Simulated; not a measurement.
# F on Hf(0001): the work function

The potential energy of an electron, averaged over planes parallel to the surface, for a clean slab of Hf(0001) and one with F on its upper face (PBE). Zero is each slab's Fermi level.

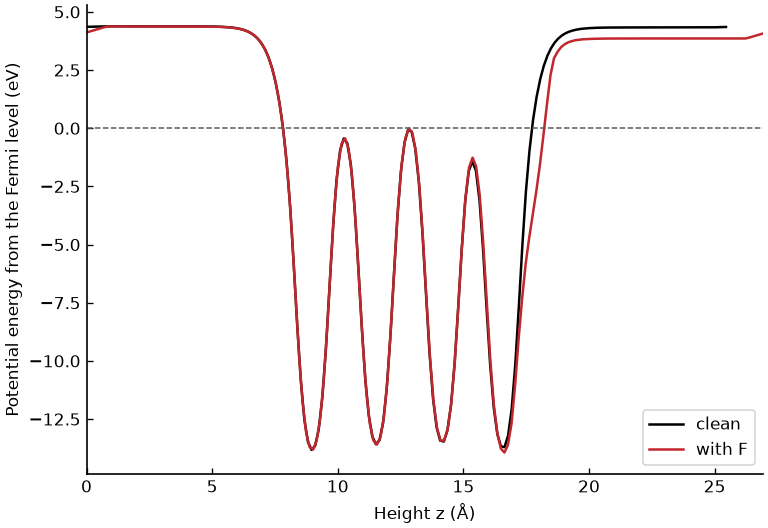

There is one F atom to 17.7 Å² of surface. F lowers the work function of the covered face from 4.33 to 3.86 eV; the bare lower face of the same slab stays at 4.37 eV. A drop means that the layer carries a dipole with its positive end outwards, of 0.05 e Å for each adsorbate. The slopes at the cell's edges are the counter-step of the dipole correction.

Unless a measurement is named, the values are calculated.

Measured cost of the runs behind these results (PBE, cutoff 420 eV), all on 4 threads of Arm Neoverse V1, shared host:

| run | formula | atoms | k-mesh | wall time |
| --- | --- | --- | --- | --- |
| relaxation of atoms | Hf | 4 | 12×12×1 | 33 s |
| relaxation of atoms and DOS | Hf8F | 18 | 6×6×1 | 16 min |
